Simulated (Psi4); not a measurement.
**InH2F: calculation of the molecule and its ions**

System: InH2F, SMILES [H][In]([H])[F].
Method: EP2/def2-TZVPP, RHF (Psi4 1.11).

The run did not end well. The geometry comes from this level: GFN2-xTB.

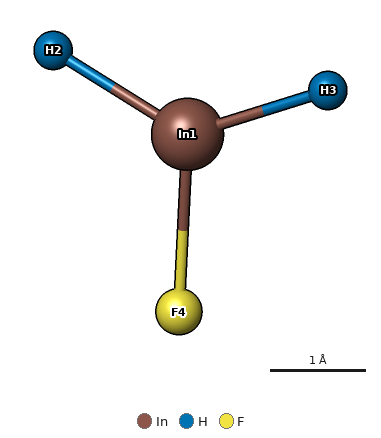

**Figure 1.** The structure (ball-and-stick view, seen at a tilt; atoms are numbered from 1 in the order of the input). Sticks mark near contacts. Bond lengths as drawn: F–In 1.95 Å and H–In 1.69 Å.

### Outcome

- outcome: ended with an error
- hardware: 1 thread of Intel Xeon (Granite Rapids), 12 GiB of memory available, shared host
- wall time: 5.7 s
- peak memory: 0.47 GiB

### Diagnosis

Settings noted for this run: num_frozen_uocc set to 2. The run ended with an error: “Fatal Error: Molecule::point_group: Molecular point group has not been set.”

### Input (job.dat)
```
memory 1600 mb

molecule mol {
  0 1
  In     0.069180     0.117330    -0.000190
  H      1.751200    -0.073770     0.013580
  H     -0.891440     1.509340    -0.018860
  F     -0.928940    -1.552910     0.005460
}

set {
  basis def2-TZVPP
  scf_type pk
  ep2_num_ip 3
  ep2_num_ea 2
  num_frozen_uocc 2
}

e_tot, wfn = energy('ep2', return_wfn=True)
```

Launched with:
```bash
psi4 job.dat job.out -n 1
```

### Log
```
Psi4 1.11 release

   => Loading Basis Set <=

    Name: DEF2-TZVPP
    Role: ORBITAL
    Keyword: BASIS

    !!!  WARNING: ECP capability is in beta. Please check occupations closely.  !!!

         ---------------------------------------------------------
                                   SCF
                              RHF Reference
                        1 Threads,   1525 MiB Core
         ---------------------------------------------------------

  ==> Geometry <==

    Molecular point group: c1
    Full point group: C1

    Geometry (in Angstrom), charge = 0, multiplicity = 1:

       Center              X                  Y                   Z               Mass
    ------------   -----------------  -----------------  -----------------  -----------------
         IN           0.134166558583     0.224558932653    -0.000753415195   114.903878776000
         H            1.816186558583     0.033458932653     0.013016584805     1.007825032230
         H           -0.826453441417     1.616568932653    -0.019423415195     1.007825032230
         F           -0.863953441417    -1.445681067347     0.004896584805    18.998403162730

  Running in c1 symmetry.

  Rotational constants: A =      3.52482  B =      0.26499  C =      0.24646 [cm^-1]
  Rotational constants: A = 105671.44482  B =   7944.22132  C =   7388.74649 [MHz]
  Nuclear repulsion =   67.818386914689327

  Charge       = 0
  Multiplicity = 1
  Electrons    = 32
  Nalpha       = 16
  Nbeta        = 16

  ==> Algorithm <==

  SCF Algorithm Type is PK.
  DIIS enabled.
  MOM disabled.
  Fractional occupation disabled.
  Guess Type is SAD.
  Energy threshold   = 1.00e-08
  Density threshold  = 1.00e-08
  Integral threshold = 1.00e-12

  ==> Primary Basis <==

  Basis Set: DEF2-TZVPP
    Blend: DEF2-TZVPP
    Number of shells: 39
    Number of basis functions: 109
    Number of Cartesian functions: 125
    Spherical Harmonics?: true
    Max angular momentum: 3

  Core potential: DEF2-TZVPP
    Number of shells: 4
    Number of ECP primitives: 18
    Number of ECP core electrons: 28
    Max angular momentum: 3

  ==> Integral Setup <==

  Using in-core PK algorithm.
   Calculation information:
      Number of atoms:                   4
      Number of AO shells:              39
      Number of primitives:             65
      Number of atomic orbitals:       125
      Number of basis functions:       109

      Integral cutoff                 1.00e-12
      Number of threads:                 1

  Performing in-core PK
  Using 35946020 doubles for integral storage.
  We computed 280650 shell quartets total.
  Whereas there are 304590 unique shell quartets.

  ==> DiskJK: Disk-Based J/K Matrices <==

    J tasked:                  Yes
    K tasked:                  Yes
    wK tasked:                  No
    Memory [MiB]:             1144
    Schwarz Cutoff:          1E-12

  Minimum eigenvalue in the overlap matrix is 2.6295706477E-03.
  Reciprocal condition number of the overlap matrix is 6.0486144758E-04.
    Using symmetric orthogonalization.

  ==> Pre-Iterations <==

  SCF Guess: Superposition of Atomic Densities via on-the-fly atomic UHF (no occupation information).

   -------------------------
    Irrep   Nso     Nmo
   -------------------------
     A        109     109
   -------------------------
    Total     109     109
   -------------------------

  ==> Iterations <==

                        Total Energy        Delta E     RMS |[F,P]|

   @RHF iter SAD:  -288.27574935090422   -2.88276e+02   0.00000e+00
   @RHF iter   1:  -289.77503293891021   -1.49928e+00   4.76026e-03 DIIS/ADIIS
   @RHF iter   2:  -289.82751153475954   -5.24786e-02   3.47097e-03 DIIS/ADIIS
   @RHF iter   3:  -289.86427802865529   -3.67665e-02   2.61589e-04 DIIS/ADIIS
   @RHF iter   4:  -289.86455763396594   -2.79605e-04   9.16221e-05 DIIS
   @RHF iter   5:  -289.86460333875732   -4.57048e-05   1.58615e-05 DIIS
   @RHF iter   6:  -289.86460703658173   -3.69782e-06   4.76067e-06 DIIS
   @RHF iter   7:  -289.86460738316862   -3.46587e-07   1.52542e-06 DIIS
   @RHF iter   8:  -289.86460741989157   -3.67230e-08   3.75183e-07 DIIS
   @RHF iter   9:  -289.86460742168913   -1.79756e-09   6.50596e-08 DIIS
   @RHF iter  10:  -289.86460742175285   -6.37215e-11   1.74501e-08 DIIS
   @RHF iter  11:  -289.86460742175882   -5.96856e-12   3.28758e-09 DIIS
  Energy and wave function converged.

  ==> Post-Iterations <==

    Orbital Energies [Eh]
    ---------------------

    Doubly Occupied:

       1A    -26.200575     2A     -5.403294     3A     -3.666147
       4A     -3.656284     5A     -3.655688     6A     -1.475805
       7A     -1.054036     8A     -1.049407     9A     -1.045988
      10A     -1.044176    11A     -1.040755    12A     -0.613714
      13A     -0.567832    14A     -0.560629    15A     -0.506080
      16A     -0.432030

    Virtual:

      17A      0.017829    18A      0.065553    19A      0.096466
      20A      0.110834    21A      0.143122    22A      0.188429
      23A      0.237005    24A      0.244411    25A      0.256975
      26A      0.291079    27A      0.311667    28A      0.366072
      29A      0.388751    30A      0.489214    31A      0.501447
      32A      0.664347    33A      0.695095    34A      0.697431
      35A      0.759623    36A      0.774281    37A      0.793800
      38A      0.794208    39A      0.858156    40A      0.960195
      41A      0.983041    42A      0.983837    43A      0.992892
      44A      1.040725    45A      1.052576    46A      1.077618
      47A      1.130453    48A      1.176781    49A      1.184810
      50A      1.253737    51A      1.292346    52A      1.305755
      53A      1.394951    54A      1.436059    55A      1.766698
      56A      1.779289    57A      2.315278    58A      2.318997
      59A      2.391045    60A      2.434720    61A      2.462084
      62A      2.467190    63A      2.488944    64A      2.509866
      65A      2.519340    66A      2.625962    67A      2.804899
      68A      2.813341    69A      2.949202    70A      2.983235
      71A      3.443672    72A      3.508816    73A      3.539260
      74A      3.552834    75A      3.619238    76A      3.649062
      77A      3.704325    78A      3.726669    79A      3.777496
      80A      3.780902    81A      3.881871    82A      4.069711
      83A      4.085508    84A      4.154670    85A      4.155417
      86A      4.170663    87A      4.304773    88A      4.373229
      89A      4.515406    90A      4.865830    91A      4.944348
      92A      7.471213    93A      7.475778    94A      7.476330
      95A      7.476978    96A      7.477907    97A      7.495915
      98A      7.496955    99A      8.965039   100A      8.975965
     101A      9.096098   102A      9.158944   103A      9.380310
     104A     38.658452   105A     39.350252   106A     39.674034
     107A     39.870615   108A     58.657546   109A    125.726301

    Final Occupation by Irrep:
              A
    DOCC [    16 ]
    NA   [    16 ]
    NB   [    16 ]

  @RHF Final Energy:  -289.86460742175882

   => Energetics <=

    Nuclear Repulsion Energy =             67.8183869146893272
    One-Electron Energy =                -611.4211090586995851
    Two-Electron Energy =                 253.7381147222514244
    Total Energy =                       -289.8646074217588193

Computation Completed

Properties will be evaluated at   0.000000,   0.000000,   0.000000 [a0]

Properties computed using the SCF density matrix

 Multipole Moments:

 ------------------------------------------------------------------------------------
     Multipole            Electronic (a.u.)      Nuclear  (a.u.)        Total (a.u.)
 ------------------------------------------------------------------------------------

 L = 1.  Multiply by 2.5417464519 to convert [e a0] to [Debye]
 Dipole X            :          8.0964697           -7.4990949            0.5973748
 Dipole Y            :         13.5628657          -12.5579183            1.0049474
 Dipole Z            :         -0.0441679            0.0412730           -0.0028949
 Magnitude           :                                                    1.1690955

 ------------------------------------------------------------------------------------

	total time  =          4 seconds =       0.07 minutes
   => Loading Basis Set <=

    Name: (DEF2-TZVPP AUX)
    Role: RIFIT
    Keyword: DF_BASIS_EP2

         ---------------------------------------------------------
                  Second-Order Electron Propagator Theory

         ---------------------------------------------------------

RuntimeError:
Fatal Error: Molecule::point_group: Molecular point group has not been set.

Printing out the relevant lines from the Psithon --> Python processed input file:
    core.set_global_option("BASIS", "def2-TZVPP")
    core.set_global_option("SCF_TYPE", "pk")
    core.set_global_option("EP2_NUM_IP", 3)
    core.set_global_option("EP2_NUM_EA", 2)
    core.set_global_option("NUM_FROZEN_UOCC", 2)
--> e_tot, wfn = energy('ep2', return_wfn=True)

!----------------------------------------------------------------------------------!
!                                                                                  !
! Fatal Error: Molecule::point_group: Molecular point group has not been set.      !
!                                                                                  !
!----------------------------------------------------------------------------------!

    Psi4 run time: 0:00:04.22
```
